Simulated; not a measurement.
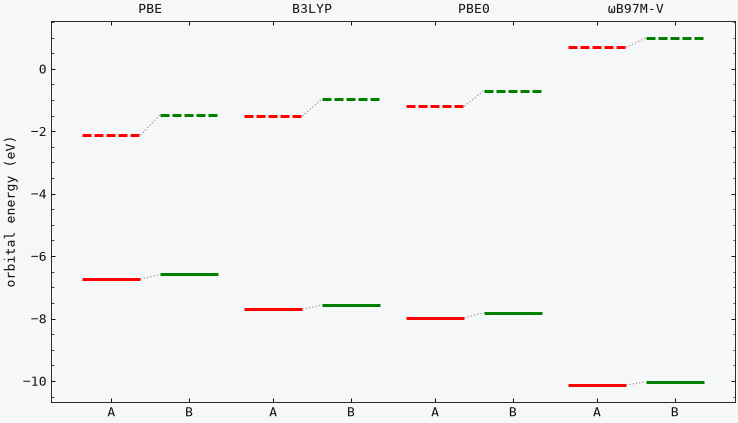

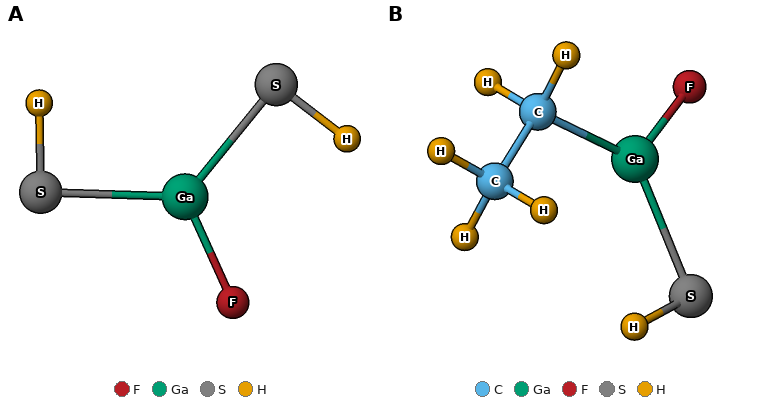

One change: A, GaH₂S₂F (SMILES [F][Ga]([SH])[SH]), becomes B, C₂H₆FGaS (SMILES C[CH2][Ga]([F])[SH]). SH on Ga is replaced by C₂H₅. HOMO (solid) and LUMO (dashed) computed in def2-TZVPP at PBE0-D4/def2-TZVP geometries, both minima by their frequencies, gas phase. Empty levels above zero depend strongly on the basis.

Question: What does the change do to HOMO and LUMO?

Answer: PBE: the HOMO rises by 0.15 eV, the LUMO rises by 0.64 eV, and the separation goes from 4.61 to 5.11 eV. B3LYP: the HOMO rises by 0.15 eV, the LUMO rises by 0.55 eV, and the separation goes from 6.19 to 6.59 eV. PBE0: the HOMO rises by 0.15 eV, the LUMO rises by 0.50 eV, and the separation goes from 6.78 to 7.12 eV. ωB97M-V: the HOMO rises by 0.11 eV, the LUMO rises by 0.30 eV, and the separation goes from 10.81 to 11.01 eV.

Question: Do the functionals agree on the effect?

Answer: They agree on the direction for both levels; the HOMO shift lies between 0.11 and 0.15 eV and the LUMO shift between 0.30 and 0.64 eV, while the separations themselves differ by up to 6.2 eV between functionals.

Caveats: one conformer of each flexible molecule.
